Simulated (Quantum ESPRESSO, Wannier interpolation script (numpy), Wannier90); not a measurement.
# Berry curvature and Hall response of 1T CrTe2 monolayer, part 3 of 3

Aim: the intrinsic anomalous Hall and Nernst conductivities of 1T CrTe2 monolayer, and how far they are converged.

Quantum ESPRESSO and Wannier90; PBE, plane waves, spinors with spin–orbit coupling; Wannier interpolation.

So far. Step 3 (Relaxation): Over 5 geometries the lattice constant goes from 3.723 to 3.717 Å and the thickness between the outer atoms from 3.33 to 3.31 Å; the total force ends at 5.0e-4 eV/Å. Step 4 (SCF on spinors): The run ends ferromagnetic, in the typed pattern.

## (11) Berry-phase sums

Level of this step: Wannier interpolation of PBE plane-wave DFT on spinors with spin-orbit coupling, PseudoDojo norm-conserving fully relativistic potentials; rigid bands, intrinsic parts; majority spin along the axis (Wannier interpolation script (numpy)).

Now the model is summed over the zone. Several meshes show the convergence; the finer ones use the symmetry of the state to skip equivalent points.

A script takes Wannier90's subspace and gauge as they are, with no iterations of its own, and reads the exact spin matrices. Pairs of states closer than 0.02 eV are damped in the spin and orbital sums (the key broadening serves the optics alone). Meshes are rounded to multiples of the Wannier mesh, and the results are averaged over the point group, which imposes its zeros and equalities. The cell holds 16.2 Å along the normal, vacuum included. Logs give S/cm of that cell; tables and results give the sheet's conductance, and components with a current or field along the normal have no meaning. The axis is that of the majority spin, which the programs print as a positive magnetization.

Input file berry.in:

```
seed = w
model = wannier90
reduce_mesh = true
fermi_energy = 1.05429
temperature = 100
threads = 4
electrons = 18
moments = -0.000 -0.000 2.742  0.000 -0.000 -0.167  0.000 -0.000 -0.167
meshes = 52 52 1  108 108 1  164 164 1
outer_window = -11.18 19.27
frozen_window = -11.18 4.05
broadening = 0.05
plane = -0.5 -0.5 -0.0  1 0 0  0 1 0
plane_points = 61
node_window = 0.2
node_mesh = 14
```

Started as:

```sh
> python berry.py berry.in
```

Output:

```text
Wannier interpolation of Berry-phase quantities

 bands 94, functions 28, k-points 16 (4 4 1), neighbours 8
 states in the outer window: 80 to 93; frozen: 23 to 25
 subspace: Omega_I = 35.4630 A^2 [...]; least singular value of the projections 3.79e-01; [...]; share on the trial orbitals 0.9482
 total spread 42.7785 A^2
   n      centre (A)                     spread (A^2)
   1    0.0000    0.0000    8.1000     2.5919
   2    0.0000    0.0000    8.1000     2.7493
   3    0.0000    0.0000    8.1000     0.7992
   4    0.0000    0.0000    8.1000     1.2957
   5    0.0000    0.0000    8.1000     0.8381
   6    0.0000    0.0000    8.1000     1.0666
[...]
sums are averaged over 12 operations of the point group (6 with time reversal)
 Fermi level of the model for 18 electrons at 100 K: 1.0799 eV (+26 meV from the typed one)
 model ready after 1 s

 anomalous Hall conductivity at the Fermi level (S/cm)
   mesh            T = 0: yz          zx          xy    |  T: yz          zx          xy       seconds   points summed
   52   52    1          0.0         0.0        35.6  |         0.0         0.0        33.7       1.2      2704
  108  108    1          0.0         0.0        36.7  |         0.0         0.0        30.8       0.6      1200
  164  164    1          0.0         0.0        32.2  |         0.0         0.0        28.8       1.1      2576
 mesh 52 52 1: spin Hall z:xy x:yz y:zx      28.7       0.4      -1.8; orbital     310.2       7.7      70.9; Nernst   0.000   0.000   0.008
 mesh 108 108 1: spin Hall z:xy x:yz y:zx      28.7       0.4      -1.0; orbital     317.6       7.5      64.1; Nernst   0.000   0.000   0.021
 mesh 164 164 1: spin Hall z:xy x:yz y:zx      28.1       0.4      -1.0; orbital     317.5       7.5      63.9; Nernst   0.000   0.000  -0.010
 largest part removed by the averaging on the shifted mesh 52 52 1 (noise of model and mesh): ahc 0, shc 10, ohc 17

 at the Fermi level, T = 100 K: states below 18.000, density of states 1.434 /eV a cell
 anomalous Nernst conductivity yz zx xy (A/(m K)):     0.000     0.000    -0.010
 plasma energies xx yy zz (eV):    2.240    2.240    0.000
 spin moment of the model (muB):    0.000    0.000    2.514
 orbital moment about the atoms (muB):   0.0000   0.0000  -0.0144
 spin Hall conductivity ((hbar/e) S/cm); rows current, columns field
   x        38.8        0.0        0.0
             0.0      -38.8        0.4
             0.0        1.0        0.0
   y         0.0      -38.8       -0.4
           -38.8        0.0        0.0
            -1.0        0.0        0.0
   z         0.0       28.1        0.0
           -28.1        0.0        0.0
             0.0        0.0        0.0
 orbital (atom-centred) Hall conductivity ((hbar/e) S/cm); rows current, columns field
   x        91.4        0.0        0.0
             0.0      -91.4        7.5
             0.0      -63.9        0.0
   y         0.0      -91.4       -7.5
           -91.4        0.0        0.0
            63.9        0.0        0.0
   z         0.0      317.5        0.0
          -317.5        0.0        0.0
             0.0        0.0        0.0
[...]
curvature map on 61 x 61 points: largest |Omega| x y z (A^2)        0.7        0.8       43.8

 touching points of neighbouring bands within 0.2 eV: 0 found (0 s; the search isn't exhaustive)
    k (fractional)              lower band  E-EF (eV)  Chern number

 done after 6 s
```

The job ended after 6.1 s (4 threads of Arm Neoverse V1, shared host; peak memory 0.15 GiB).

Counting electrons on the dense mesh moves the Fermi energy by +26 meV from the typed one; the mesh and smearing of the self-consistent run and the miss of the model all enter. All sums of the script use the moved value.

The model follows the run's bands within 1.5 eV of the Fermi energy to 30 meV r.m.s. and 126 meV at worst, inside the 50 and 400 meV that were set as limits.

On the meshes from coarse to fine the Hall conductance at 100 K reads 0.141, 0.129 and 0.121 e²/h. The value is small, and the last step changes it by about 0.008.

On the meshes from coarse to fine the spin Hall component z:xy at 100 K reads 0.120, 0.120 and 0.118 (hbar/e) e²/h. The value is small, and the last step changes it by about 0.003.

T = 100 K, mesh [164, 164, 1]. Table of anomalous Hall conductivity, xy by shift of the Fermi energy, zero at the neutral filling:

| shift of the Fermi energy (eV) | anomalous Hall conductivity, xy (e²/h) |
| --- | --- |
| -1.4 | 0.837 |
| -1.2 | 3.31 |
| -1.0 | -0.295 |
| -0.8 | -0.57 |
| -0.6 | 1.71 |
| -0.4 | -0.553 |
| -0.2 | 0.287 |
| 0.0 | 0.120 |
| 0.2 | 0.282 |
| 0.4 | 0.305 |
| 0.6 | 0.293 |
| 0.8 | 0.106 |
| 1.0 | -0.302 |
| 1.2 | -0.500 |
| 1.4 | -0.635 |

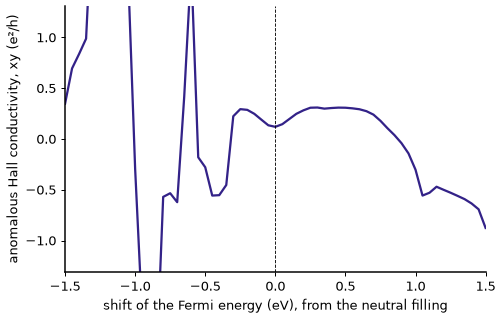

Anomalous Hall conductivity, xy, plotted against shift of the Fermi energy.

T = 100 K, mesh [164, 164, 1]. Table of spin Hall conductivity, z:xy by shift of the Fermi energy, zero at the neutral filling:

| shift of the Fermi energy (eV) | spin Hall conductivity, z:xy ((hbar/e) e²/h) |
| --- | --- |
| -1.4 | 0.133 |
| -1.2 | 0.203 |
| -1.0 | 1.00 |
| -0.8 | 0.361 |
| -0.6 | -0.819 |
| -0.4 | 0.666 |
| -0.2 | 0.217 |
| 0.0 | 0.118 |
| 0.2 | 0.092 |
| 0.4 | 0.17 |
| 0.6 | 0.181 |
| 0.8 | 0.154 |
| 1.0 | 0.004 |
| 1.2 | 0 |
| 1.4 | -0.129 |

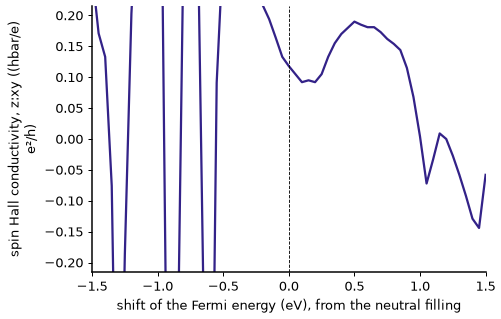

Spin Hall conductivity, z:xy, plotted against shift of the Fermi energy.

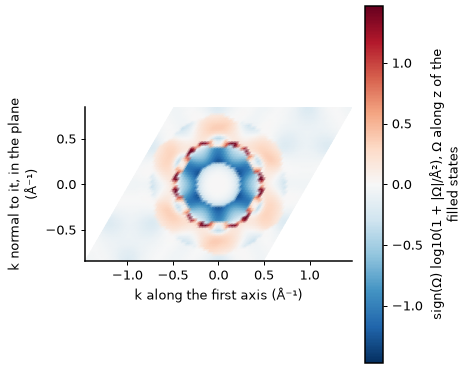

Sign(Ω) log10(1 + |Ω|/Å²), Ω along z of the filled states over k along [1.0, 0.0, 0.0] and k along [0.0, 1.0, 0.0].

## (12) Summary of results

| Quantity | Value |
| --- | --- |
| state | ferromagnetic |
| anomalous Hall conductivity at 100 K, σ_xy | 0.121 e²/h |
| anomalous Nernst conductivity at 100 K | -0.017 nA/K, in doubt |
| spin Hall conductivity z:xy (spin:current,field) at 100 K | 0.118 (hbar/e) e²/h |
| Wannier functions | 28, miss along the path 30 meV r.m.s. near the Fermi energy |

In words: At 100 K the intrinsic Hall conductivity of the sheet is 0.121 e²/h. The spin Hall conductivity z:xy is 0.118 (hbar/e) e²/h. In doubt: the Nernst value (not converged in the mesh; not checked against a second model). A shift of the Fermi energy by ±0.1 eV moves the largest component between 0.12 and 0.197 e²/h. The curvature on the map reaches about 44 Å². In the results only the spin Hall component with the spin along the moments is given; where spin–orbit splittings are small, it also hangs on the damping of close pairs (0.02 eV here). Only the intrinsic part is computed; wherever there are carriers, scattering adds side-jump and skew parts of either sign. The typed magnetic state was kept; it was not shown to be the lowest, and a real sample may order otherwise.

[Logs and program files are shortened in this print: banners, set-up blocks, solver, clock and traceback lines can be left out without a mark of their own.]

[Logs are printed without paths, hosts, clocks, repeated set-up lines and the standing remarks that a program may print on its own settings, such as how far it seeks lower states.]

[Hosts, paths, dates, database ids (printed as entryN), source tags and the programs' standing remarks are cut or masked in the printed files.]

[Where a cell is said to come from a database of computed structures, the database is the Materials Project.]

[Lattice constants of own cells that a recipe calls measured were typed without a cited source.]

[This study's Quantum ESPRESSO runs used version 7.5.]
